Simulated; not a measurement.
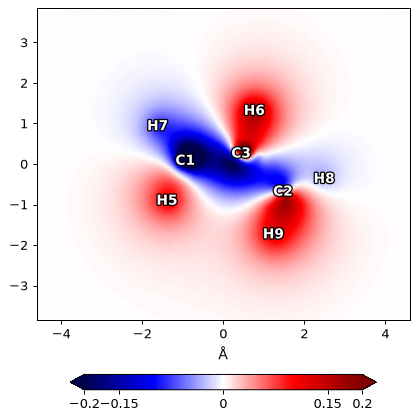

Figure. C3H5K. The HOMO−1 on the plane of atoms C2, C3 and H6 (values in Å⁻³ᐟ²; the overall sign is arbitrary).

Geometry: PBE0-D3(BJ)/def2-SVP.

Computed with isolated molecule in a Gaussian basis; Kohn-Sham density functional theory, functional PBE0.

```xyz
9

C     0.6826    0.7443   -1.4045
C     0.2971    0.6812    1.0985
C     0.3084    1.2750   -0.1667
K    -1.4495   -0.8540   -0.4917
H     1.3446   -0.1350   -1.4385
H    -0.1537    2.2757   -0.2125
H     0.7137    1.3900   -2.2859
H     0.0562    1.2822    1.9790
H     0.9246   -0.2040    1.2868
```

> Describe this orbital and give its energy.

Its weight (Hirshfeld) is mainly on C3 (about 40 %), C1 (about 20 %) and C2 (about 20 %). Its energy is −7.24 eV.

Time and hardware: the run behind this (9 atoms in its input) took 5.1 s of wall time on 2 threads of Arm Neoverse V2. The host was shared, so the time is rough. The program was a development build.
